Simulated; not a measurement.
# Run report: GeH5SCl, nudged elastic band

The run: nudged elastic band of GeH5SCl. Method and program: RKS PBE/def2-SVP.

It belongs to a series of runs on one base structure; here: band between the two ends. Figures and captions count atoms from 1; the log counts them from 0 in places.

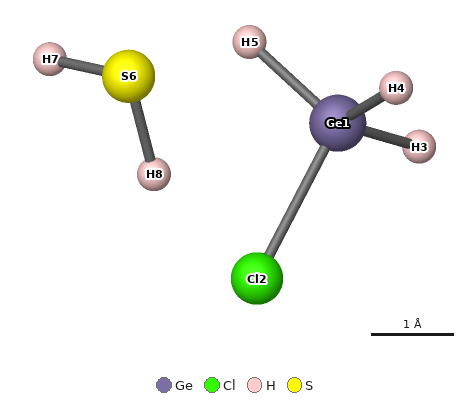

Figure 1. The structure as given in the input (ball-and-stick view, seen at a tilt; atoms are numbered from 1 in the order of the input). Sticks mark near contacts. Bond lengths as drawn: Cl–Ge 2.20 Å, Ge–H 1.54 to 1.55 Å and H–S 1.36 to 1.37 Å.

**The input**
```yaml
crystal:
  periodic: [false, false, false]
  atoms:
    - { symbol: Ge, position_ang: [0.401614, 0.057468, -0.104641] }
    - { symbol: Cl, position_ang: [0.296055, -0.208146, 2.073794] }
    - { symbol: H, position_ang: [1.909719, 0.023991, -0.455562] }
    - { symbol: H, position_ang: [-0.231145, 1.425993, -0.436016] }
    - { symbol: H, position_ang: [-0.354045, -1.124063, -0.751989] }
    - { symbol: S, position_ang: [-3.366559, 0.119095, 0.933852] }
    - { symbol: H, position_ang: [-3.39891, -1.238899, 0.849395] }
    - { symbol: H, position_ang: [-2.306828, 0.07176, 1.793067] }
basis:
  gaussian: { orbitals: def2-SVP }
hamiltonian:
  xc: pbe
neb:
  order_check: false
  images: 9
  f_tol: 0.03
  max_iterations: 60
  final_atoms:
    - { symbol: Ge, position_ang: [-0.38234508, 0.21590298, -0.46310942] }
    - { symbol: Cl, position_ang: [-0.30141066, -1.24927407, 3.05930574] }
    - { symbol: H, position_ang: [0.70650719, 1.09955745, 0.18531994] }
    - { symbol: H, position_ang: [-0.62938037, 0.63184497, -1.93740104] }
    - { symbol: H, position_ang: [-0.0564956, -1.29252842, -0.35729095] }
    - { symbol: S, position_ang: [-2.25210605, 0.65843744, 0.75492827] }
    - { symbol: H, position_ang: [-2.94649522, -0.41035865, 0.27164474] }
    - { symbol: H, position_ang: [-1.18837322, -0.5263827, 2.38850271] }
  initial_path:
    images:
      - { positions_ang: [[0.401614, 0.057468, -0.104641], [0.296055, -0.208146, 2.073794], [1.909719, 0.023991, -0.455562], [-0.231145, 1.425993, -0.436016], [-0.354045, -1.124063, -0.751989], [-3.366559, 0.119095, 0.933852], [-3.39891, -1.238899, 0.849395], [-2.306828, 0.07176, 1.793067]] }
      - { positions_ang: [[0.32125766, 0.04821772, -0.08324472], [0.23594586, -0.16799764, 2.17348906], [1.82022375, 0.0247349, -0.46670847], [-0.33298055, 1.39545548, -0.45000766], [-0.42687965, -1.15047678, -0.7064441], [-3.17751209, 0.09213092, 0.90752054], [-3.3527151, -1.16898404, 0.68003342], [-2.13743888, 0.05411845, 1.84726192]] }
      - { positions_ang: [[0.24090132, 0.03896743, -0.06184844], [0.17583672, -0.12784928, 2.27318413], [1.73072849, 0.0254788, -0.47785495], [-0.4348161, 1.36491795, -0.46399931], [-0.49971429, -1.17689057, -0.66089919], [-2.98846518, 0.06516684, 0.88118908], [-3.3065202, -1.09906907, 0.51067184], [-1.96804976, 0.03647689, 1.90145685]] }
      - { positions_ang: [[0.16054498, 0.02971715, -0.04045215], [0.11572758, -0.08770092, 2.37287919], [1.64123324, 0.02622271, -0.48900142], [-0.53665165, 1.33438043, -0.47799097], [-0.57254894, -1.20330435, -0.61535429], [-2.79941828, 0.03820277, 0.85485762], [-3.26032529, -1.02915411, 0.34131026], [-1.79866064, 0.01883534, 1.95565177]] }
      - { positions_ang: [[0.08018864, 0.02046686, -0.01905587], [0.05561844, -0.04755256, 2.47257425], [1.55173798, 0.02696661, -0.5001479], [-0.6384872, 1.3038429, -0.49198262], [-0.64538359, -1.22971813, -0.56980939], [-2.61037137, 0.01123869, 0.82852616], [-3.21413039, -0.95923915, 0.17194868], [-1.62927152, 0.00119378, 2.00984669]] }
      - { positions_ang: [[-0.0001677, 0.01121658, 0.00234041], [-0.0044907, -0.0074042, 2.57226932], [1.46224273, 0.02771051, -0.51129437], [-0.74032276, 1.27330538, -0.50597428], [-0.71821823, -1.25613191, -0.52426449], [-2.42132446, -0.01572539, 0.8021947], [-3.16793549, -0.88932419, 0.0025871], [-1.4598824, -0.01644777, 2.06404162]] }
      - { positions_ang: [[-0.07660317, 0.05215386, -0.09074956], [-0.06387469, -0.25577817, 2.6696766], [1.31109562, 0.2420799, -0.37197151], [-0.71813428, 1.1450133, -0.79225963], [-0.58587371, -1.26341122, -0.49086978], [-2.38748078, 0.11910717, 0.79274141], [-3.12364743, -0.79353108, 0.05639863], [-1.40558056, -0.11843476, 2.12893383]] }
      - { positions_ang: [[-0.15303865, 0.09309114, -0.18383952], [-0.12325868, -0.50415215, 2.76708389], [1.15994851, 0.45644929, -0.23264864], [-0.6959458, 1.01672122, -1.07854498], [-0.45352918, -1.27069052, -0.45747507], [-2.3536371, 0.25393974, 0.78328813], [-3.07935938, -0.69773797, 0.11021015], [-1.35127872, -0.22042174, 2.19382605]] }
      - { positions_ang: [[-0.22947413, 0.13402842, -0.27692949], [-0.18264267, -0.75252612, 2.86449117], [1.00880141, 0.67081867, -0.09332578], [-0.67375732, 0.88842913, -1.36483033], [-0.32118466, -1.27796982, -0.42408037], [-2.31979341, 0.38877231, 0.77383484], [-3.03507133, -0.60194487, 0.16402168], [-1.29697689, -0.32240873, 2.25871827]] }
      - { positions_ang: [[-0.3059096, 0.1749657, -0.37001945], [-0.24202666, -1.0009001, 2.96189846], [0.8576543, 0.88518806, 0.04599708], [-0.65156885, 0.76013705, -1.65111569], [-0.18884013, -1.28524912, -0.39068566], [-2.28594973, 0.52360487, 0.76438156], [-2.99078327, -0.50615176, 0.21783321], [-1.24267505, -0.42439571, 2.32361049]] }
      - { positions_ang: [[-0.38234508, 0.21590298, -0.46310942], [-0.30141066, -1.24927407, 3.05930574], [0.70650719, 1.09955745, 0.18531994], [-0.62938037, 0.63184497, -1.93740104], [-0.0564956, -1.29252842, -0.35729095], [-2.25210605, 0.65843744, 0.75492827], [-2.94649522, -0.41035865, 0.27164474], [-1.18837322, -0.5263827, 2.38850271]] }
```

Run on 2 threads of AMD EPYC (Zen 3), 32 GiB of memory available, shared host.

Command:
```bash
dft run input.yaml --threads 2 --pin off --max-ram 3072MiB --backend cpu --events-out ev --progress --plain --runs-dir out
```

**What the program printed**
```
Engine: dft, x86_64-unknown-linux-gnu
Functional definition: PBE
  parameter kappa = 0.804
  parameter beta = 0.06672455060314922
  exchange = pbe_x(kappa = kappa, mu = beta*pi^2/3)
  correlation = pbe_c(beta = beta)
1041 factors; their error is unknown
mean field evaluation 1: about -79924.2461 eV, gradient 2.5e1 eV
mean field evaluation 2: about -79924.3603 eV, gradient 2.8e1 eV
mean field evaluation 4: about -79925.3442 eV, gradient 1.1e0 eV
mean field evaluation 8: about -79925.2840 eV, gradient 6.8e-2 eV
mean field -79925.28400117 eV, -2937.2000117398 hartree, gradient 3.6e-5 eV, S^2 0.000000; 0 other end points of the search recorded, 0 dependent functions left out
the calculation of the forces begins
reference -79925.28403404 eV, -2937.2000129475 hartree; 35, 35 occupied and 58, 58 virtual orbitals, 1041 factors
1041 factors; their error is unknown
mean field evaluation 16: about -79924.1780 eV, gradient 2.5e1 eV
mean field -79925.12633127 eV, -2937.1942174778 hartree, gradient 4.8e-5 eV, S^2 0.000000; 0 other end points of the search recorded, 0 dependent functions left out
[... from here on the field's lines of each further geometry are left out, up to the last ...]
NEB iter   1: max|band force component| = 4.667e0 eV/Å  barrier→ = 2.8901 eV  barrier← = 2.7324 eV  Δτ_max = 0.2000 Å  (265 SCF iters)
NEB iter   2: max|band force component| = 1.507e0 eV/Å  barrier→ = 1.8756 eV  barrier← = 1.7179 eV  Δτ_max = 0.2000 Å  (254 SCF iters)
NEB iter   3: max|band force component| = 1.027e0 eV/Å  barrier→ = 1.4223 eV  barrier← = 1.2647 eV  Δτ_max = 0.2000 Å  (245 SCF iters)
NEB iter   4: max|band force component| = 6.502e-1 eV/Å  barrier→ = 1.2777 eV  barrier← = 1.1201 eV  Δτ_max = 0.1914 Å  (228 SCF iters)
NEB iter   5: max|band force component| = 6.179e-1 eV/Å  barrier→ = 1.3002 eV  barrier← = 1.1425 eV  Δτ_max = 0.2000 Å  (236 SCF iters)
NEB iter   6: max|band force component| = 4.253e-1 eV/Å  barrier→ = 1.2680 eV  barrier← = 1.1104 eV  CI = image 5  Δτ_max = 0.1675 Å  (225 SCF iters)
NEB iter   7: max|band force component| = 2.626e-1 eV/Å  barrier→ = 1.2440 eV  barrier← = 1.0864 eV  CI = image 5  Δτ_max = 0.1645 Å  (227 SCF iters)
NEB iter   8: max|band force component| = 3.894e-1 eV/Å  barrier→ = 1.2321 eV  barrier← = 1.0744 eV  CI = image 5  Δτ_max = 0.0809 Å  (215 SCF iters)
NEB iter   9: max|band force component| = 1.660e-1 eV/Å  barrier→ = 1.2265 eV  barrier← = 1.0689 eV  CI = image 5  Δτ_max = 0.1153 Å  (207 SCF iters)
NEB iter  10: max|band force component| = 1.104e-1 eV/Å  barrier→ = 1.2243 eV  barrier← = 1.0666 eV  CI = image 5  Δτ_max = 0.0968 Å  (207 SCF iters)
NEB iter  11: max|band force component| = 8.550e-2 eV/Å  barrier→ = 1.2238 eV  barrier← = 1.0661 eV  CI = image 5  Δτ_max = 0.0628 Å  (216 SCF iters)
NEB iter  12: max|band force component| = 6.099e-2 eV/Å  barrier→ = 1.2233 eV  barrier← = 1.0656 eV  CI = image 5  Δτ_max = 0.0495 Å  (214 SCF iters)
NEB iter  13: max|band force component| = 7.486e-2 eV/Å  barrier→ = 1.2226 eV  barrier← = 1.0649 eV  CI = image 5  Δτ_max = 0.0248 Å  (213 SCF iters)
NEB iter  14: max|band force component| = 3.021e-2 eV/Å  barrier→ = 1.2218 eV  barrier← = 1.0641 eV  CI = image 5  Δτ_max = 0.0356 Å  (216 SCF iters)
NEB iter  15: max|band force component| = 4.268e-2 eV/Å  barrier→ = 1.2214 eV  barrier← = 1.0637 eV  CI = image 5  Δτ_max = 0.0178 Å  (212 SCF iters)
NEB iter  16: max|band force component| = 3.292e-2 eV/Å  barrier→ = 1.2210 eV  barrier← = 1.0634 eV  CI = image 5  Δτ_max = 0.0178 Å  (215 SCF iters)
NEB iter  17: max|band force component| = 3.204e-2 eV/Å  barrier→ = 1.2208 eV  barrier← = 1.0631 eV  CI = image 5  Δτ_max = 0.0178 Å  (213 SCF iters)
NEB iter  18: max|band force component| = 2.124e-2 eV/Å  barrier→ = 1.2206 eV  barrier← = 1.0630 eV  CI = image 5  Δτ_max = 0.0082 Å  (211 SCF iters)
the calculation of the forces begins
reference -79925.12067877 eV, -2937.1940097521 hartree; 35, 35 occupied and 58, 58 virtual orbitals, 1041 factors
1041 factors; their error is unknown
mean field evaluation 1152: about -79924.0635 eV, gradient 1.3e-4 eV
mean field -79924.06349050 eV, -2937.1551588000 hartree, gradient 3.6e-5 eV, S^2 0.000000; 1 other end points of the search recorded, 0 dependent functions left out
the calculation of the forces begins
reference -79924.06352253 eV, -2937.1551599770 hartree; 35, 35 occupied and 58, 58 virtual orbitals, 1041 factors
NEB iter  19: max|band force component| = 2.745e-2 eV/Å  barrier→ = 1.2205 eV  barrier← = 1.0628 eV  CI = image 5  Δτ_max = 0.0000 Å  (248 SCF iters)
```

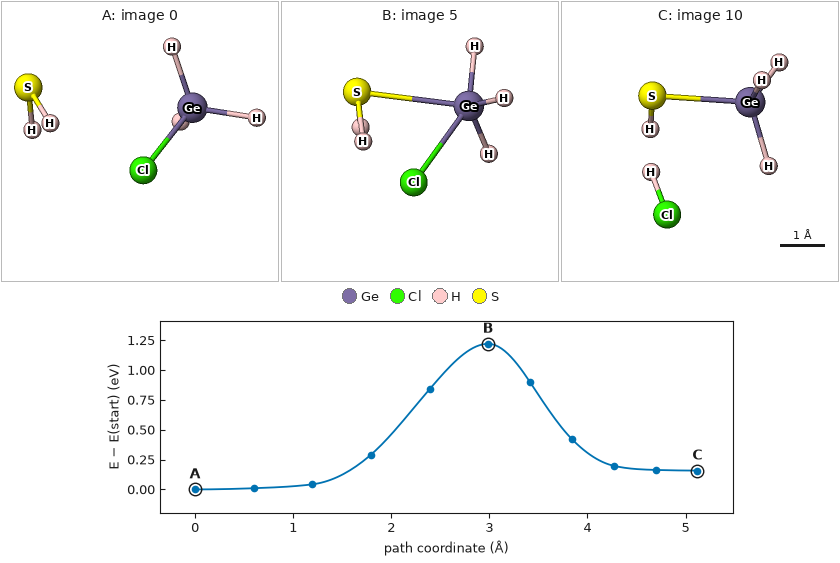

Figure 2. Images of the last band (counted from 0; ball-and-stick, seen at a tilt) above the energy along the path; the line is a cubic interpolation that uses the forces. The highest image is number 5, 1.221 eV above the start and 1.063 eV above the end (the climbing image); the end lies 0.158 eV above the start. The path is 5.12 Å long. The band converged in 19 iterations.

```
Total energy: -79924.06352253 eV, -2937.1551599770 hartree
Atom 0 at    -0.178088     0.045229    -0.159366 Å, force     0.000866    -0.005501     0.001550 eV/Å
Atom 1 at    -0.000770    -0.795222     2.296671 Å, force     0.001864    -0.006230    -0.002619 eV/Å
Atom 2 at     1.229797     0.620747     0.133411 Å, force    -0.000438     0.003793     0.002602 eV/Å
Atom 3 at    -0.745898     0.971018    -1.289287 Å, force    -0.001525    -0.000576    -0.005352 eV/Å
Atom 4 at    -0.253026    -1.413837    -0.663371 Å, force     0.002131     0.001498     0.000158 eV/Å
Atom 5 at    -2.497956     0.520192     1.010905 Å, force    -0.000806     0.005792     0.002652 eV/Å
Atom 6 at    -2.981495    -0.669567     0.553556 Å, force    -0.001251    -0.003749    -0.002072 eV/Å
Atom 7 at    -1.622663    -0.151362     2.019381 Å, force    -0.000841     0.004974     0.003081 eV/Å
Dipole moment:    -0.338019     0.023711    -0.400900 e Å
this run last wrote the band of iteration 19 to [file]; this run last wrote the band within `neb.f_tol` of iteration 18 to [file]
```

**The last band as extended XYZ (Å, eV, eV/Å)**
```
8
Properties=species:S:1:pos:R:3:forces:R:3 image=0 energy=-79925.28400
Ge    0.4016    0.0575   -0.1046   -0.0010   0.0005  -0.0002
Cl    0.2961   -0.2081    2.0738    0.0008  -0.0009   0.0002
H     1.9097    0.0240   -0.4556    0.0000   0.0002   0.0005
H    -0.2311    1.4260   -0.4360   -0.0004  -0.0006  -0.0003
H    -0.3540   -1.1241   -0.7520    0.0004   0.0001   0.0002
S    -3.3666    0.1191    0.9339   -0.0002   0.0003  -0.0003
H    -3.3989   -1.2389    0.8494    0.0000  -0.0002   0.0000
H    -2.3068    0.0718    1.7931    0.0004   0.0006  -0.0001
8
Properties=species:S:1:pos:R:3:forces:R:3 image=1 energy=-79925.27395
Ge    0.4079   -0.0077   -0.1158    0.0017   0.0010  -0.0014
Cl    0.2892   -0.3395    2.0529    0.0044   0.0064   0.0006
H     1.9032    0.2502   -0.4216    0.0066  -0.0090  -0.0027
H    -0.4749    1.2116   -0.4521    0.0141   0.0111   0.0031
H    -0.0910   -1.3040   -0.7958   -0.0085   0.0083   0.0004
S    -3.3705    0.2744    1.0256   -0.0023  -0.0106  -0.0059
H    -3.4284   -1.0613    0.7721   -0.0128  -0.0086   0.0095
H    -2.2856    0.1035    1.8366   -0.0032   0.0014  -0.0035
8
Properties=species:S:1:pos:R:3:forces:R:3 image=2 energy=-79925.24140
Ge    0.3465   -0.0724   -0.1180    0.0347  -0.0016  -0.0039
Cl    0.2248   -0.4495    2.0457    0.0248   0.0154  -0.0037
H     1.7977    0.3985   -0.3616    0.0425  -0.0214  -0.0453
H    -0.6967    1.0013   -0.4922    0.0179   0.0077   0.0571
H     0.0460   -1.4258   -0.8056    0.0189   0.0053  -0.0116
S    -3.3003    0.4022    1.1491   -0.0564  -0.0113   0.0092
H    -3.2607   -0.8291    0.5712   -0.0394  -0.0154   0.0115
H    -2.2074    0.1019    1.9132   -0.0430   0.0212  -0.0134
8
Properties=species:S:1:pos:R:3:forces:R:3 image=3 energy=-79924.99309
Ge    0.1892   -0.0634   -0.1128    0.2182  -0.0663  -0.0201
Cl    0.1202   -0.5737    2.0529    0.0543   0.1289  -0.0933
H     1.6240    0.4868   -0.1623    0.2485  -0.1034  -0.2290
H    -0.7697    0.9828   -0.7300   -0.0263  -0.0013   0.3705
H    -0.0604   -1.4342   -0.7811    0.1267  -0.0137  -0.0803
S    -3.0262    0.4693    1.1460   -0.3403  -0.0216   0.0824
H    -3.0991   -0.7399    0.5271   -0.0847  -0.0245  -0.0020
H    -2.0282   -0.0005    1.9621   -0.1964   0.1019  -0.0282
8
Properties=species:S:1:pos:R:3:forces:R:3 image=4 energy=-79924.44477
Ge    0.0091   -0.0139   -0.1053    0.2982  -0.1341   0.0712
Cl    0.0816   -0.7005    2.1233    0.1481   0.1738  -0.2816
H     1.4297    0.5643    0.0158    0.3316  -0.0987  -0.2307
H    -0.7516    0.9976   -1.0257   -0.0294  -0.0037   0.4000
H    -0.1758   -1.4159   -0.7289    0.1185  -0.0225  -0.0775
S    -2.7503    0.4969    1.0947   -0.4095   0.0037   0.1407
H    -3.0308   -0.7123    0.5393   -0.0868  -0.0487   0.0129
H    -1.8621   -0.0890    1.9887   -0.3706   0.1303  -0.0350
8
Properties=species:S:1:pos:R:3:forces:R:3 image=5 energy=-79924.06349
Ge   -0.1781    0.0452   -0.1594    0.0009  -0.0055   0.0015
Cl   -0.0008   -0.7952    2.2967    0.0019  -0.0062  -0.0026
H     1.2298    0.6207    0.1334   -0.0004   0.0038   0.0026
H    -0.7459    0.9710   -1.2893   -0.0015  -0.0006  -0.0054
H    -0.2530   -1.4138   -0.6634    0.0021   0.0015   0.0002
S    -2.4980    0.5202    1.0109   -0.0008   0.0058   0.0027
H    -2.9815   -0.6696    0.5536   -0.0013  -0.0037  -0.0021
H    -1.6227   -0.1514    2.0194   -0.0008   0.0050   0.0031
8
Properties=species:S:1:pos:R:3:forces:R:3 image=6 energy=-79924.38611
Ge   -0.2876    0.0887   -0.2425   -0.3399   0.1619  -0.2424
Cl   -0.1037   -0.7933    2.4772   -0.2888  -0.1331   0.4774
H     1.1046    0.6296    0.1969   -0.3635   0.0381   0.1917
H    -0.7198    0.9578   -1.4411    0.0454   0.0482  -0.4148
H    -0.2686   -1.4098   -0.6205   -0.0711   0.0405   0.0423
S    -2.4192    0.5385    0.8880    0.2611   0.0642  -0.2975
H    -2.9449   -0.6725    0.5371    0.0898   0.0428  -0.0416
H    -1.4110   -0.2118    2.1069    0.6670  -0.2625   0.2849
8
Properties=species:S:1:pos:R:3:forces:R:3 image=7 energy=-79924.86279
Ge   -0.3683    0.1263   -0.3434   -0.1767   0.0834  -0.2109
Cl   -0.1374   -0.8368    2.6870   -0.0347  -0.1698   0.3781
H     0.9354    0.6774    0.2885   -0.3190   0.0579   0.1591
H    -0.6639    0.9243   -1.6258    0.0889  -0.0083  -0.3410
H    -0.2736   -1.3956   -0.5951   -0.0698   0.0415  -0.0082
S    -2.3714    0.5563    0.7806    0.1175   0.0608  -0.1559
H    -2.8964   -0.6740    0.5056    0.0843   0.0487  -0.0275
H    -1.2746   -0.2508    2.2045    0.3095  -0.1141   0.2065
8
Properties=species:S:1:pos:R:3:forces:R:3 image=8 energy=-79925.08605
Ge   -0.4106    0.1551   -0.4404   -0.0229   0.0231  -0.0642
Cl   -0.1701   -0.9231    2.9215   -0.0025  -0.0526   0.1162
H     0.7732    0.7492    0.3545   -0.0973   0.0284   0.0176
H    -0.5682    0.8692   -1.8035    0.0380  -0.0273  -0.0801
H    -0.2831   -1.3765   -0.6029   -0.0185   0.0247  -0.0149
S    -2.3418    0.5809    0.7146    0.0243   0.0183  -0.0227
H    -2.8775   -0.6437    0.4473    0.0095   0.0185  -0.0153
H    -1.1720   -0.2839    2.3108    0.0694  -0.0331   0.0635
8
Properties=species:S:1:pos:R:3:forces:R:3 image=9 energy=-79925.12065
Ge   -0.4040    0.1829   -0.4778    0.0010  -0.0004  -0.0034
Cl   -0.2310   -1.0647    3.0847    0.0022  -0.0113   0.0105
H     0.7258    0.9114    0.2795   -0.0038   0.0102  -0.0058
H    -0.5772    0.7597   -1.9056   -0.0027  -0.0072  -0.0046
H    -0.1917   -1.3471   -0.5203    0.0047   0.0023   0.0053
S    -2.2888    0.6137    0.7257    0.0028   0.0040   0.0013
H    -2.9261   -0.5199    0.3178   -0.0039   0.0068  -0.0063
H    -1.1570   -0.4089    2.3980   -0.0002  -0.0043   0.0029
8
Properties=species:S:1:pos:R:3:forces:R:3 image=10 energy=-79925.12633
Ge   -0.3823    0.2159   -0.4631    0.0164  -0.0018  -0.0173
Cl   -0.3014   -1.2493    3.0593   -0.0215   0.0138  -0.0128
H     0.7065    1.0996    0.1853   -0.0210  -0.0158  -0.0124
H    -0.6294    0.6318   -1.9374    0.0026  -0.0090   0.0259
H    -0.0565   -1.2925   -0.3573   -0.0032   0.0284   0.0006
S    -2.2521    0.6584    0.7549    0.0114  -0.0001   0.0089
H    -2.9465   -0.4104    0.2716   -0.0024  -0.0024  -0.0069
H    -1.1884   -0.5264    2.3885    0.0177  -0.0130   0.0141
```

**Summary**

```csv
quantity,value
outcome,converged
"highest image above the start",1.220 eV
"highest image above the end",1.063 eV
wall time,2.6 min (CPU time 5.1 min)
peak memory,0.15 GiB
```

Whether the highest image is a saddle point, and of what order, was not checked.
